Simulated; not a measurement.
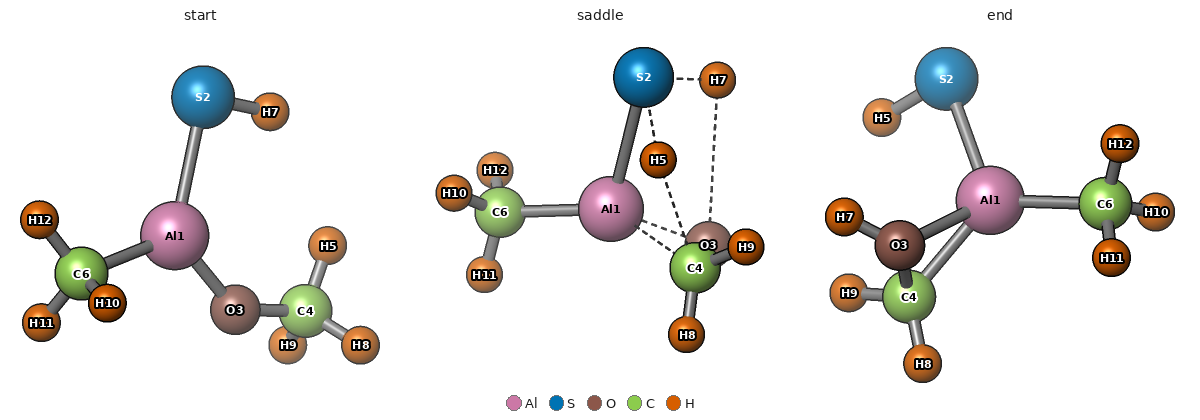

One elementary step of C₂H₇AlOS, singlet: start, first-order saddle point (changing pairs dashed) and end. Electronic energies at PBE0-D4/def2-TZVP geometries, energies in def2-TZVPP; cores frozen in correlated methods, no zero-point terms. Start and end are the structures at the ends of the path (complexes, where there are several molecules). The limit is the MP2 basis limit plus CCSD(T) less MP2 in triple zeta. Lines between the levels only guide the eye.

In the step Al1–C4 (2.88 → 1.94 → 1.94 Å), S2–H5 (3.43 → 1.46 → 1.34 Å) and O3–H7 (3.11 → 2.81 → 0.96 Å) form; S2–H7 (1.34 → 1.35 → 3.46 Å) and C4–H5 (1.10 → 1.95 → 3.21 Å) break; Al1–O3 (1.68 → 1.72 → 1.98 Å) lengthens (lengths at start, saddle and end; changes of bond order aren't listed).

**What are the heights of saddle and end over the start, in kcal/mol? Levels: CCSD(T) at the basis limit and BLYP-D4.**

| level | barrier | reverse barrier | step energy |
| --- | --- | --- | --- |
| CCSD(T) at the basis limit | 74.9 | 41.3 | 33.6 |
| BLYP-D4 | 69.2 | 34.2 | 35.1 |

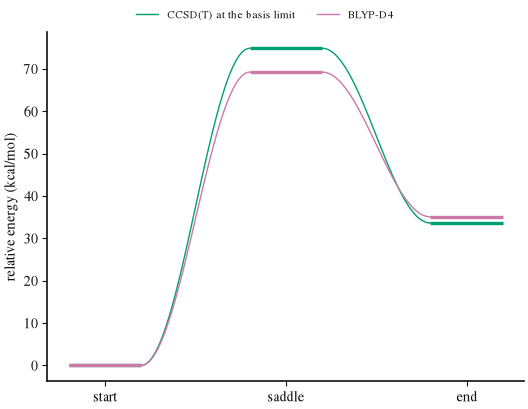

Timing: 76 of the runs behind this (inputs of 12 atoms) needed 0.1 s to 1.7 min of wall time each (median 2.1 s), on 8 threads of Arm Neoverse V2. Among them: BLYP-D4/def2-TZVPP (3 runs), 1.4 s each; PBE0-D4/def2-TZVP vibrational analysis, 1.7 min. This isn't a like-for-like benchmark. The hosts were shared, so the times are rough. The program was a development build.
